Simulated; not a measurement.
A series of calculations on Ge$_{2}$H$_{7}$F

### Relaxation

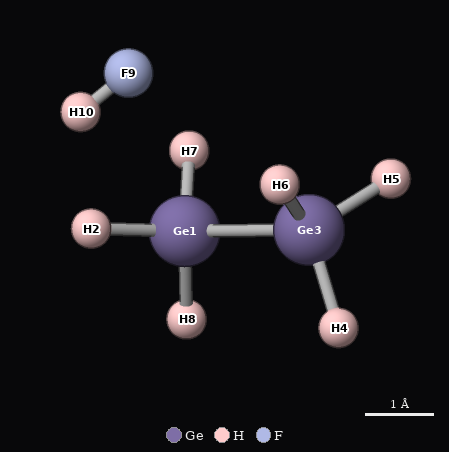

Starting structure of Ge2H7F. The picture is a ball-and-stick view, seen from a free direction.

The run was meant to prepare an end point of a later path (reaction) calculation, from a guessed geometry; whether the relaxed structure still is that end point isn't judged here.

Method: RHF/def2-mTZVP.

The input:
```yaml
crystal:
  periodic: [false, false, false]
  atoms:
    - { symbol: Ge, position_ang: [-0.002863, -0.145165, -0.060404] }
    - { symbol: H, position_ang: [-0.02015, -0.139076, 1.487795] }
    - { symbol: Ge, position_ang: [2.296518, -0.152153, -0.919982] }
    - { symbol: H, position_ang: [2.739899, -1.59913, -1.191763] }
    - { symbol: H, position_ang: [2.359399, 0.6294, -2.240222] }
    - { symbol: H, position_ang: [3.263116, 0.478276, 0.085946] }
    - { symbol: H, position_ang: [-0.803581, 1.065, -0.545565] }
    - { symbol: H, position_ang: [-0.741435, -1.422077, -0.496132] }
    - { symbol: F, position_ang: [0.988833, 2.134262, 1.422151] }
    - { symbol: H, position_ang: [0.572663, 1.557563, 1.993875] }
basis:
  gaussian: { orbitals: def2-mTZVP }
hamiltonian:
  xc: hf
relax:
  f_tol: 0.03
  max_steps: 50
```

Command:
```bash
dft run input.yaml --threads 2 --pin off --max-ram 3072MiB --backend cpu --events-out ev --progress --plain --runs-dir out
```

Where does the relaxation end?

Answer. The largest move after the best rigid fit is that of H10, 1.13 Å. Largest moves by element: H 1.13 Å, F 0.56 Å, Ge 0.26 Å. Some distances before and after: Ge1–H2 1.548 → 1.537 Å, F9–H10 0.912 → 0.906 Å, Ge1–H7 1.530 → 1.535 Å. Among other motions, groups turn about Ge1–Ge3 by about 25°. After 16 accepted moves (20 points after the start) the energy has fallen by 3.92 kcal/mol. The largest force component goes from 0.41 to 0.01 eV/Å. The line search rejected the trial steps at points 6, 11, 13, 19 of the run, counted from 0. The forces were under the threshold at step 7 (counted from 0), but the run went on from there.

Step by step:

| step | E − E(0), kcal/mol | largest force component, eV/Å | note |
| --- | --- | --- | --- |
| 0 | 0.00 | 0.4065 |  |
| 1 | -2.21 | 0.3677 |  |
| 2 | -3.03 | 0.3515 |  |
| 3 | -3.35 | 0.1764 |  |
| 4 | -3.45 | 0.5097 |  |
| 5 | -3.52 | 0.4649 |  |
| 6 | -2.85 | 0.3953 | rejected |
| 7 | -3.68 | 0.0255 |  |
| 8 | -3.70 | 0.2289 |  |
| 9 | -3.71 | 0.4108 |  |
| 10 | -3.79 | 0.0622 |  |
| 11 | -3.68 | 0.2062 | rejected |
| 12 | -3.81 | 0.0210 |  |
| 13 | -3.79 | 0.4639 | rejected |
| 14 | -3.83 | 0.0735 |  |
| 15 | -3.84 | 0.2023 |  |
| 16 | -3.85 | 0.2485 |  |
| 17 | -3.89 | 0.0061 |  |
| 18 | -3.91 | 0.0430 |  |
| 19 | -3.81 | 0.4110 | rejected |
| 20 | -3.92 | 0.0105 |  |

Final geometry:

```xyz
10

Ge   -0.0364   -0.3549   -0.2068
H    -0.0807   -0.7420    1.2798
Ge    2.2757   -0.2508   -1.0147
H     2.8865   -1.6622   -1.0231
H     2.3047    0.2937   -2.4520
H     3.1364    0.6528   -0.1240
H    -0.7478    0.9940   -0.3859
H    -0.8178   -1.4178   -0.9992
F     1.1712    2.3556    1.9089
H     0.5606    2.5385    2.5526
```

After the run, drawn alike:

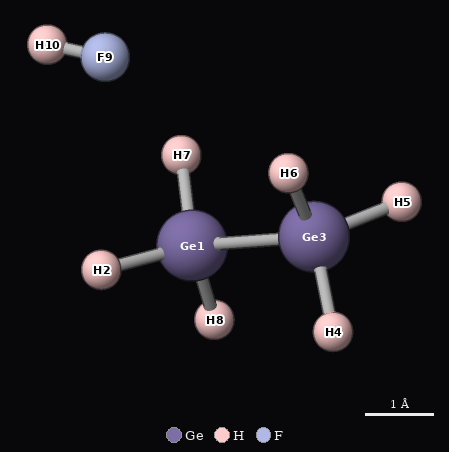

Limits of the set-up: Hartree-Fock leaves out electron correlation.

### Relaxation

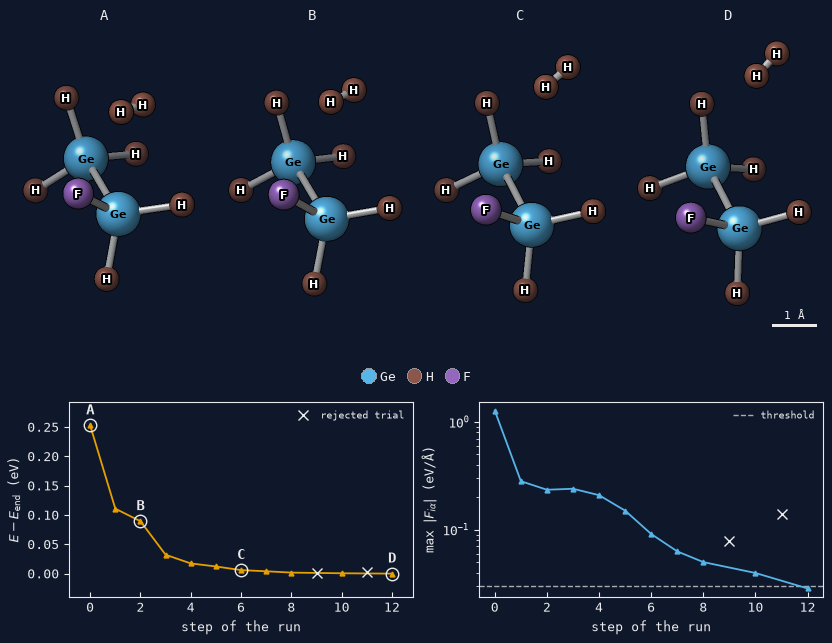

Frames of a relaxation of Ge$_{2}$H$_{7}$F, marked on the history of the run. A ball-and-stick model, seen from a free direction.

The run was meant to prepare an end point of a later path (reaction) calculation, from a guessed geometry; whether the relaxed structure still is that end point isn't judged here.

Theory: RHF/def2-mTZVP.

The input:
```yaml
crystal:
  periodic: [false, false, false]
  atoms:
    - { symbol: Ge, position_ang: [-0.013185, 0.460287, -0.385435] }
    - { symbol: H, position_ang: [0.791937, -0.160928, 2.182691] }
    - { symbol: Ge, position_ang: [2.346051, -0.022099, -0.880977] }
    - { symbol: H, position_ang: [2.481024, -1.496516, -1.28963] }
    - { symbol: H, position_ang: [2.813489, 0.857007, -2.048305] }
    - { symbol: H, position_ang: [3.224474, 0.246322, 0.345052] }
    - { symbol: H, position_ang: [-0.771112, 0.952333, -1.62781] }
    - { symbol: H, position_ang: [-0.775243, -0.709049, 0.24393] }
    - { symbol: F, position_ang: [-0.086713, 1.763023, 0.714023] }
    - { symbol: H, position_ang: [0.641678, 0.516519, 2.282162] }
basis:
  gaussian: { orbitals: def2-mTZVP }
hamiltonian:
  xc: hf
relax:
  f_tol: 0.03
  max_steps: 50
output:
  orbitals: {}
```

Launched with:
```bash
dft run input.yaml --threads 2 --pin off --max-ram 3072MiB --backend cpu --events-out ev --progress --plain --runs-dir out
```

Question: Describe the path.

Answer: Over 10 accepted moves (12 points after the start) the energy falls by 0.253 eV. The largest force component goes from 1.3 to 0.028 eV/Å. The line search rejected the trial steps at points 9, 11 of the run, counted from 0. The largest move after the best rigid fit is that of H2, 1.43 Å. Largest moves by element: H 1.43 Å, F 0.68 Å, Ge 0.41 Å. Near-neighbour distances that change, for instance: H2–H10 0.701 → 0.733 Å, Ge1–F9 1.706 → 1.731 Å, Ge1–Ge3 2.459 → 2.453 Å. Among other motions, groups turn about Ge1–Ge3 by about 20°. Cost: 31 s on 2 threads of Arm Neoverse V1, with other jobs on the host, peak memory 0.26 GiB. From step 0 to 2: H2 moves most (0.39 Å), energy −0.163 eV. From step 2 to 6: H2 moves most (0.63 Å), energy −0.083 eV. From step 6 to 12: H2 moves most (0.43 Å), energy −0.006 eV.

Limits of the set-up: Hartree-Fock leaves out electron correlation.

### Path

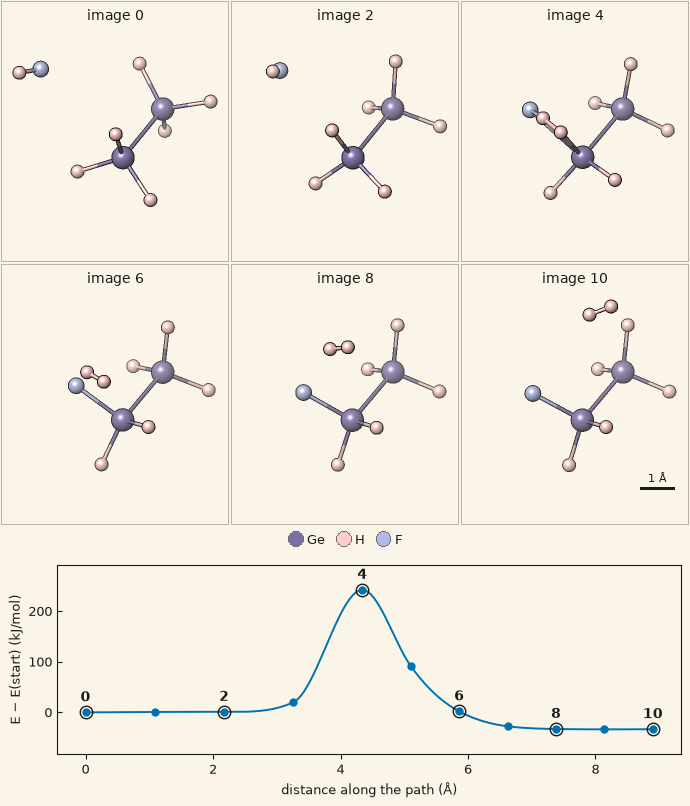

A nudged-elastic-band calculation for Ge$_{2}$H$_{7}$F, made up at the start of Ge₂H₆ and HF. Images are numbered from 0 (start) to 10 (end). The picture is a ball-and-stick view, seen at a tilt.

Method: RHF/def2-mTZVP. Run with 9 movable images; climbing image; force threshold 0.05 eV/Å; iteration limit 60; starting path through a guess of the saddle point.

> Read off the barrier and say what moves.

Breaking: F–H (0.91 → 3.72 Å), Ge–H (1.54 → 4.57 Å). Forming: F–Ge (3.64 → 1.73 Å), H–H (3.58 → 0.73 Å). The energy climbs by 242.1 kJ/mol to image 4 and then falls by 275.4 kJ/mol, so the end point sits at −33.3 kJ/mol. The band is converged. At the top, the vibrational analysis gives one imaginary mode (1586i cm⁻¹), as a transition state must have.

Limits of the set-up: the start holds two separate molecules, 3.3 Å apart at their closest, whose relative position is a soft coordinate and is computed without a dispersion correction; Hartree-Fock leaves out electron correlation.

The run took 17 min on 2 threads of Arm Neoverse V1 (shared host), peak memory 0.3 GiB.
